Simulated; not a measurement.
**A two-dimensional sheet of GaAs of the honeycomb type: a line through a two-coordinate scan**

How does the energy of a two-dimensional sheet of GaAs of the honeycomb type (2 atoms in the cell) vary with buckling: height of Ga1 above As2, at lattice constant a of the sheet (both vectors scaled alike) = 4.225 Å?

Computed with an electronic-structure code (DFT PBE+D3(BJ), scalar-relativistic, plane waves, PAW, unless a step's input says otherwise).

30 further runs of the same task are left out: 30 set aside as unsound or not needed. Runs told in other sessions of the task aren't counted.

### 1 The starting structure

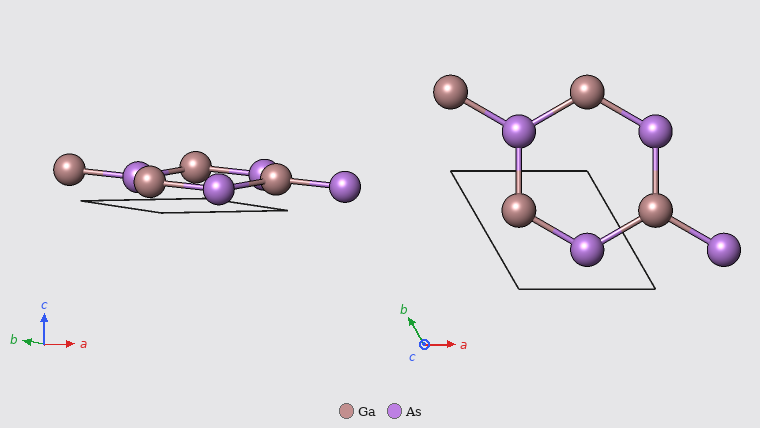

The starting structure, seen from the side (left, normal up) and from above (right) (gallium pink, arsenic purple; 2×2 surface cells, with atoms on the cell's edges repeated; the outline under the slab is one cell, and the vacuum is left out).

As a file:

```cif
data_structure
_symmetry_space_group_name_H-M 'P3m1'
_symmetry_Int_Tables_number 156
_cell_length_a 4.2250
_cell_length_b 4.2250
_cell_length_c 28.0000
_cell_angle_alpha 90.000
_cell_angle_beta 90.000
_cell_angle_gamma 120.000
_cell_volume 432.85
loop_
_atom_site_label
_atom_site_type_symbol
_atom_site_symmetry_multiplicity
_atom_site_Wyckoff_symbol
_atom_site_fract_x
_atom_site_fract_y
_atom_site_fract_z
_atom_site_occupancy
Ga1 Ga 1 b 0.33333 0.66667 0.50255 1
As1 As 1 c 0.66667 0.33333 0.49745 1
```

This is the geometry of the first run shown, built on a cell relaxed beforehand with the same method.

### 2 What is varied

Atoms count from 1 in the order of the input.

The lattice constant and the buckling of a sheet are varied, nothing relaxed.

First coordinate, lattice constant a of the sheet (both vectors scaled alike): 8 values from 3.773 to 4.225 Å. Second coordinate, buckling: height of Ga1 above As2: 8 values from 0.000 to 1.000 Å.

Nothing else is relaxed. Points are written as (first, second).

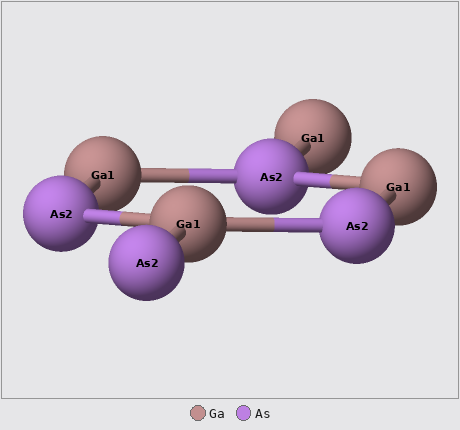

The geometry at (4.225 Å, 0.143 Å).

### 3 Grid point (4.225 Å, 0.143 Å)

Along c the cell is not periodic, so the sheet has no images above or below.

File input.yaml:

```yaml
crystal:
  lattice:
    - [4.225, 0.0, 0.0]
    - [-2.1125, 3.658957331, 0.0]
    - [0.0, 0.0, 28.0]
  atoms:
    - { symbol: Ga, position: [0.3333333333, 0.6666666667, 0.5025535714] }
    - { symbol: As, position: [0.6666666667, 0.3333333333, 0.4974464286] }
  periodic: [true, true, false]
basis:
  ecutwfc: 420
kpoints:
  mp_grid: { grid: [9, 9, 1] }
hamiltonian:
  xc: pbe
  pseudopotentials: { kind: paw, paw: { folder: soft_1 } }
  dispersion: d3bj
scf:
  occupations: { method: gaussian, width: 0.02 }
output:
  forces: true
  stress: true
  eigenvalues: true
```

Launch:

```
$ dft run input.yaml --threads 1 --pin off --max-ram 3072MiB --backend cpu --events-out ev --progress --plain --runs-dir out
```

The program printed, cut to the lines that bear on the results:

```text
Warning: RAYON_NUM_THREADS=1 ignored (pool sized by the plan → 1); use --threads N
[...]
Pseudopotentials: kind: paw
Pseudopotential: Ga, paw, valence charge 13, recommended cutoff 420 eV (normal), <dir>
Pseudopotential: As, paw, valence charge 15, recommended cutoff 420 eV (normal), <dir>
Functional definition: PBE
[...]
Crystal: 2 atoms, lattice volume = 432.855 Å³
Basis set: ecut = 420 eV, 8391 PW (Γ), exchange–correlation on 60×60×384 points (8 copies of the dense FFT grid, shifted against one another)
Bands: 18, of which v1, the nominal top of the filled ones, is band 14 counted from 1 (13 counted from 0)
Symmetry: 6 space group operations
Space group: P3m1 (ITA 156), of the structure as read, at distance tolerance 7.6e-5 Å
k-points: 12 of 81 (time reversal used)
[...]
SCF iter   1: F=—  HF=-8639.397667 eV  |F-HF|=—  |Δ(HF+E_count)|=         —  Δρ=1.26e-2  dr2=1.05e0  ethr=3.10e-3  ⟨swp⟩=9.2  Hψ=1409  notcnv=0
[...]
SCF iter   8: F=-8639.136408 eV  HF=-8639.136408 eV  |F-HF|=5.11e-8  |Δ(HF+E_count)|=   1.42e-6  Δρ=2.90e-6  dr2=5.44e-8  ethr=3.57e-10  ⟨swp⟩=12.4  Hψ=1350  notcnv=0
[...]
SCF converged after 8 iterations
Free energy (F): -8639.136408 eV
[...]
E sigma→0 (E₀):  -8639.136269 eV
Entropy (-TS):   -0.000279 eV (-0.139 meV/atom)
Fermi energy:    -5.173105 eV
[...]
--- Forces (eV/Å), atoms counted from 1 ---
  atom   1  Ga     0.00000000    -0.00000000     0.16666895
  atom   2  As    -0.00000000     0.00000000    -0.16659742
[...]
--- 2D stress c σ (N/m, compression-positive) ---
       -2.278491       0.000000       0.000000
        0.000000      -2.278491       0.000000
        0.000000       0.000000       0.000000
  P = ½ c Tr σ = -2.2785 N/m
--- Band table (eV; the first three rows and the last of 12) ---
  k-point 0: bands = ["-40.1682", "-40.1682", "-40.0537", "-40.0537", "-40.0267", "-20.1713", "-20.0738", "-20.0738", "-20.0531", "-20.0531", "-16.3660", "-7.0706", "-6.1169", "-6.1169", "-5.8950", "-1.1274", "-0.9347", "-0.9347"]
[...]
  ° read free of the cell's end (the report's vacuum.weakly_bound_levels)
```

It took 7.9 s on 1 thread of Arm Neoverse V2, shared host; peak memory 0.5 GiB.

From the log: work function 5.08 eV (top face), 5.26 eV (bottom face).

### 4 Grid point (4.225 Å, 0.286 Å)

input.yaml, as its differences from that of step 3:

```diff
@@ -6,4 +6,4 @@
   atoms:
-    - { symbol: Ga, position: [0.3333333333, 0.6666666667, 0.5025535714] }
-    - { symbol: As, position: [0.6666666667, 0.3333333333, 0.4974464286] }
+    - { symbol: Ga, position: [0.3333333333, 0.6666666667, 0.5051071429] }
+    - { symbol: As, position: [0.6666666667, 0.3333333333, 0.4948928571] }
   periodic: [true, true, false]
```

Launch:

```
$ dft run input.yaml --threads 1 --pin off --max-ram 3072MiB --backend cpu --events-out ev --progress --plain --runs-dir out
```

The program printed, cut to the lines that bear on the results:

```text
[...]
SCF converged after 9 iterations
Free energy (F): -8639.165891 eV
[...]
E sigma→0 (E₀):  -8639.165751 eV
Entropy (-TS):   -0.000279 eV (-0.139 meV/atom)
Fermi energy:    -5.175552 eV
[...]
--- Forces (eV/Å), atoms counted from 1 ---
  atom   1  Ga     0.00000000    -0.00000000     0.21933506
  atom   2  As    -0.00000000     0.00000000    -0.21935857
[...]
--- 2D stress c σ (N/m, compression-positive) ---
       -2.314441       0.000000       0.000000
        0.000000      -2.314441       0.000000
        0.000000       0.000000       0.000000
  P = ½ c Tr σ = -2.3144 N/m
--- Band table (eV; the first three rows and the last of 12) ---
  k-point 0: bands = ["-40.0858", "-40.0858", "-39.9893", "-39.9893", "-39.9668", "-20.0452", "-19.9477", "-19.9477", "-19.9239", "-19.9239", "-16.2613", "-7.2255", "-5.9780", "-5.9780", "-5.6064", "-1.2954", "-0.8385", "-0.8385"]
[...]
  ° read free of the cell's end (the report's vacuum.weakly_bound_levels)
```

It took 8.3 s on 1 thread of Arm Neoverse V2, shared host; peak memory 0.5 GiB.

This gives work function 5.00 eV (top face), 5.35 eV (bottom face).

### 5 Point (4.225 Å, 0.429 Å)

input.yaml, as its differences from that of step 4:

```diff
@@ -6,4 +6,4 @@
   atoms:
-    - { symbol: Ga, position: [0.3333333333, 0.6666666667, 0.5051071429] }
-    - { symbol: As, position: [0.6666666667, 0.3333333333, 0.4948928571] }
+    - { symbol: Ga, position: [0.3333333333, 0.6666666667, 0.5076607143] }
+    - { symbol: As, position: [0.6666666667, 0.3333333333, 0.4923392857] }
   periodic: [true, true, false]
```

Launch:

```
$ dft run input.yaml --threads 1 --pin off --max-ram 3072MiB --backend cpu --events-out ev --progress --plain --runs-dir out
```

The program printed, cut to the lines that bear on the results:

```text
[...]
SCF converged after 9 iterations
Free energy (F): -8639.190497 eV
[...]
E sigma→0 (E₀):  -8639.190358 eV
Entropy (-TS):   -0.000279 eV (-0.140 meV/atom)
Fermi energy:    -5.179079 eV
[...]
--- Forces (eV/Å), atoms counted from 1 ---
  atom   1  Ga     0.00000000    -0.00000000     0.09289319
  atom   2  As    -0.00000000     0.00000000    -0.09288629
[...]
--- 2D stress c σ (N/m, compression-positive) ---
       -2.404399       0.000000       0.000000
        0.000000      -2.404399       0.000000
        0.000000       0.000000       0.000000
  P = ½ c Tr σ = -2.4044 N/m
--- Band table (eV; the first three rows and the last of 12) ---
  k-point 0: bands = ["-39.9663", "-39.9663", "-39.8947", "-39.8947", "-39.8787", "-19.8641", "-19.7739", "-19.7739", "-19.7337", "-19.7337", "-16.0970", "-7.4057", "-5.7637", "-5.7637", "-5.2254", "-1.5170", "-0.6953", "-0.6953"]
[...]
  ° read free of the cell's end (the report's vacuum.weakly_bound_levels)
```

Run time: 8.4 s. Hardware: 1 thread of Arm Neoverse V2, shared host; peak memory 0.5 GiB.

This gives work function 4.91 eV (top face), 5.44 eV (bottom face).

### 6 The run at (4.225 Å, 0.714 Å)

input.yaml, as its differences from that of step 5:

```diff
@@ -6,4 +6,4 @@
   atoms:
-    - { symbol: Ga, position: [0.3333333333, 0.6666666667, 0.5076607143] }
-    - { symbol: As, position: [0.6666666667, 0.3333333333, 0.4923392857] }
+    - { symbol: Ga, position: [0.3333333333, 0.6666666667, 0.51275] }
+    - { symbol: As, position: [0.6666666667, 0.3333333333, 0.48725] }
   periodic: [true, true, false]
```

Launch:

```
$ dft run input.yaml --threads 1 --pin off --max-ram 3072MiB --backend cpu --events-out ev --progress --plain --runs-dir out
```

The program printed, cut to the lines that bear on the results:

```text
Warning: RAYON_NUM_THREADS=1 ignored (pool sized by the plan → 1); use --threads N
[...]
[... 4 set-up lines as earlier in the session ...]
[...]
Crystal: 2 atoms, lattice volume = 432.855 Å³
Basis set: ecut = 420 eV, 8391 PW (Γ), exchange–correlation on 60×60×384 points (8 copies of the dense FFT grid, shifted against one another)
Bands: 18, of which v1, the nominal top of the filled ones, is band 14 counted from 1 (13 counted from 0)
[... 2 set-up lines as earlier in the session ...]
k-points: 12 of 81 (time reversal used)
[...]
SCF iter   1: F=—  HF=-8639.402293 eV  |F-HF|=—  |Δ(HF+E_count)|=         —  Δρ=1.19e-2  dr2=1.16e0  ethr=3.10e-3  ⟨swp⟩=8.0  Hψ=1303  notcnv=0
[...]
SCF iter   8: F=-8639.141414 eV  HF=-8639.141413 eV  |F-HF|=3.82e-8  |Δ(HF+E_count)|=   2.11e-6  Δρ=5.32e-6  dr2=9.06e-8  ethr=3.57e-10  ⟨swp⟩=9.5  Hψ=1388  notcnv=0
[...]
SCF converged after 8 iterations
Free energy (F): -8639.141414 eV
[...]
E sigma→0 (E₀):  -8639.141414 eV
Fermi energy:    -4.780317 eV
[...]
--- Forces (eV/Å), atoms counted from 1 ---
  atom   1  Ga    -0.00000000     0.00000000    -0.59741614
  atom   2  As     0.00000000    -0.00000000     0.59736134
[...]
--- 2D stress c σ (N/m, compression-positive) ---
       -2.878176       0.000000       0.000000
        0.000000      -2.878176       0.000000
        0.000000       0.000000       0.000000
  P = ½ c Tr σ = -2.8782 N/m
--- Band table (eV; the first three rows and the last of 12) ---
  k-point 0: bands = ["-39.6820", "-39.6820", "-39.6626", "-39.6626", "-39.6604", "-19.4773", "-19.4095", "-19.4095", "-19.3270", "-19.3270", "-15.6472", "-7.7679", "-5.1954", "-5.1954", "-4.3845", "-2.0044", "-0.3511", "-0.3511"]
[...]
  ° read free of the cell's end (the report's vacuum.weakly_bound_levels)
```

Wall time 8.6 s (1 thread of Arm Neoverse V2, shared host); peak memory 0.5 GiB.

This gives gap on the mesh 0.79 eV; ionisation potential 4.76 eV (top face), 5.59 eV (bottom face); electron affinity 3.97 eV (top face), 4.80 eV (bottom face).

### 7 Point (4.225 Å, 0.857 Å)

input.yaml, as its differences from that of step 6:

```diff
@@ -6,4 +6,4 @@
   atoms:
-    - { symbol: Ga, position: [0.3333333333, 0.6666666667, 0.51275] }
-    - { symbol: As, position: [0.6666666667, 0.3333333333, 0.48725] }
+    - { symbol: Ga, position: [0.3333333333, 0.6666666667, 0.5153035714] }
+    - { symbol: As, position: [0.6666666667, 0.3333333333, 0.4846964286] }
   periodic: [true, true, false]
```

Launch:

```
$ dft run input.yaml --threads 1 --pin off --max-ram 3072MiB --backend cpu --events-out ev --progress --plain --runs-dir out
```

The program printed, cut to the lines that bear on the results:

```text
Warning: RAYON_NUM_THREADS=1 ignored (pool sized by the plan → 1); use --threads N
[...]
[... 4 set-up lines as earlier in the session ...]
[...]
Crystal: 2 atoms, lattice volume = 432.855 Å³
Basis set: ecut = 420 eV, 8391 PW (Γ), exchange–correlation on 60×60×384 points (8 copies of the dense FFT grid, shifted against one another)
Bands: 18, of which v1, the nominal top of the filled ones, is band 14 counted from 1 (13 counted from 0)
[... 2 set-up lines as earlier in the session ...]
k-points: 12 of 81 (time reversal used)
[...]
SCF iter   1: F=—  HF=-8639.294201 eV  |F-HF|=—  |Δ(HF+E_count)|=         —  Δρ=1.16e-2  dr2=1.24e0  ethr=3.10e-3  ⟨swp⟩=7.9  Hψ=1279  notcnv=0
[...]
SCF iter   9: F=-8639.017381 eV  HF=-8639.017381 eV  |F-HF|=6.55e-9  |Δ(HF+E_count)|=   5.11e-8  Δρ=1.28e-6  dr2=7.04e-9  ethr=3.57e-10  ⟨swp⟩=11.1  Hψ=1198  notcnv=0
[...]
SCF converged after 9 iterations
Free energy (F): -8639.017381 eV
[...]
E sigma→0 (E₀):  -8639.017381 eV
Fermi energy:    -4.415182 eV
[...]
--- Forces (eV/Å), atoms counted from 1 ---
  atom   1  Ga    -0.00000000     0.00000000    -1.14697212
  atom   2  As     0.00000000    -0.00000000     1.14696322
[...]
--- 2D stress c σ (N/m, compression-positive) ---
       -2.999407       0.000000       0.000000
        0.000000      -2.999407       0.000000
        0.000000       0.000000       0.000000
  P = ½ c Tr σ = -2.9994 N/m
--- Band table (eV; the first three rows and the last of 12) ---
  k-point 0: bands = ["-39.5401", "-39.5356", "-39.5356", "-39.5269", "-39.5269", "-19.2746", "-19.2176", "-19.2176", "-19.1208", "-19.1208", "-15.3694", "-7.9376", "-4.8574", "-4.8574", "-3.9733", "-2.2192 (-2.2192°)", "-0.3826", "-0.1602"]
[...]
  ° read free of the cell's end (the report's vacuum.weakly_bound_levels)
```

It took 8.6 s on 1 thread of Arm Neoverse V2, shared host; peak memory 0.51 GiB.

Read from this run: gap on the mesh 0.88 eV; ionisation potential 4.37 eV (top face), 5.34 eV (bottom face); electron affinity 3.49 eV (top face), 4.46 eV (bottom face).

### 8 The run at (4.225 Å, 1.000 Å)

input.yaml, as its differences from that of step 7:

```diff
@@ -6,4 +6,4 @@
   atoms:
-    - { symbol: Ga, position: [0.3333333333, 0.6666666667, 0.5153035714] }
-    - { symbol: As, position: [0.6666666667, 0.3333333333, 0.4846964286] }
+    - { symbol: Ga, position: [0.3333333333, 0.6666666667, 0.5178571429] }
+    - { symbol: As, position: [0.6666666667, 0.3333333333, 0.4821428571] }
   periodic: [true, true, false]
```

Launch:

```
$ dft run input.yaml --threads 1 --pin off --max-ram 3072MiB --backend cpu --events-out ev --progress --plain --runs-dir out
```

The program printed, cut to the lines that bear on the results:

```text
Warning: RAYON_NUM_THREADS=1 ignored (pool sized by the plan → 1); use --threads N
[...]
[... 4 set-up lines as earlier in the session ...]
[...]
Crystal: 2 atoms, lattice volume = 432.855 Å³
Basis set: ecut = 420 eV, 8391 PW (Γ), exchange–correlation on 60×60×384 points (8 copies of the dense FFT grid, shifted against one another)
Bands: 18, of which v1, the nominal top of the filled ones, is band 14 counted from 1 (13 counted from 0)
[... 2 set-up lines as earlier in the session ...]
k-points: 12 of 81 (time reversal used)
[...]
SCF iter   1: F=—  HF=-8639.114627 eV  |F-HF|=—  |Δ(HF+E_count)|=         —  Δρ=1.14e-2  dr2=1.37e0  ethr=3.10e-3  ⟨swp⟩=8.1  Hψ=1276  notcnv=0
[...]
SCF iter   8: F=-8638.812298 eV  HF=-8638.812298 eV  |F-HF|=5.84e-8  |Δ(HF+E_count)|=   1.05e-6  Δρ=4.93e-6  dr2=8.09e-8  ethr=3.57e-10  ⟨swp⟩=10.1  Hψ=1434  notcnv=0
[...]
SCF converged after 8 iterations
Free energy (F): -8638.812298 eV
[...]
E sigma→0 (E₀):  -8638.812298 eV
Fermi energy:    -4.181625 eV
[...]
--- Forces (eV/Å), atoms counted from 1 ---
  atom   1  Ga    -0.00000000     0.00000000    -1.71910237
  atom   2  As     0.00000000    -0.00000000     1.71900101
[...]
--- 2D stress c σ (N/m, compression-positive) ---
       -3.029571       0.000000       0.000000
        0.000000      -3.029571       0.000000
        0.000000       0.000000       0.000000
  P = ½ c Tr σ = -3.0296 N/m
--- Band table (eV; the first three rows and the last of 12) ---
  k-point 0: bands = ["-39.4274", "-39.4153", "-39.4153", "-39.3824", "-39.3824", "-19.0989", "-19.0504", "-19.0504", "-18.9456", "-18.9456", "-15.0793", "-8.0993", "-4.5117", "-4.5117", "-3.6491", "-2.3612 (-2.3612°)", "-0.4532", "0.0187"]
[...]
  ° read free of the cell's end (the report's vacuum.weakly_bound_levels)
```

Wall time 8.6 s (1 thread of Arm Neoverse V2, shared host); peak memory 0.5 GiB.

From the log: gap on the mesh 0.66 eV (a mesh can miss band crossings, so it may be none).

### 9 Results

| buckling: height of Ga1 above As2 (Å) | step | energy (meV/atom) | slope (meV/atom per Å) | band gap on the k-mesh (eV) |
| --- | --- | --- | --- | --- |
| 0.000 | – | 34 | 0 | 0.00 |
| 0.143 | 3 | 28 | −83 | 0.00 |
| 0.286 | 4 | 13 | −110 | 0.00 |
| 0.429 | 5 | 1.1 | −46 | 0.00 |
| 0.571 | – | 0 | 70 | 0.36 |
| 0.714 | 6 | 26 | 299 | 0.79 |
| 0.857 | 7 | 88 | 574 | 0.88 |
| 1.000 | 8 | 190 | 860 | 0.66 |

Energies count from the lowest point of the line. Rows without a step come from runs not printed here or follow by symmetry. Slopes come from the forces (and the stress, where the cell changes), not from differences of energies.

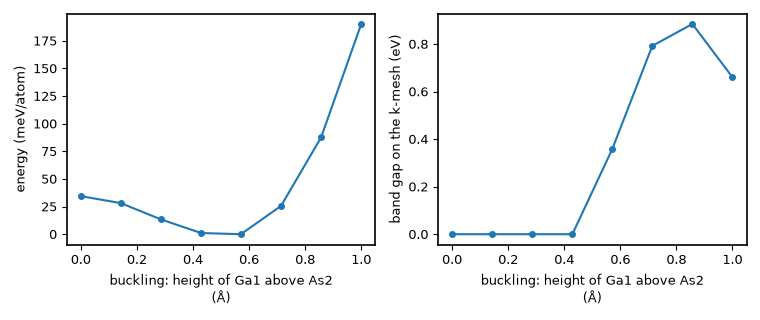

Energy and band gap on the k-mesh along the line.

In words: The lowest point computed on the line is at 0.571 Å. A fit to energies and slopes at the lowest point and its two neighbours puts the minimum at 0.5166 Å, with a curvature of about 1100 meV/atom per Å². The highest point computed, at 1.000 Å, lies 190 meV/atom above the lowest. The gap on the mesh reads zero on part of the line; semilocal functionals close small gaps early. This is one cut through a surface in two coordinates; the map's lowest point lies off it. The gap on the mesh closes on part of the grid.
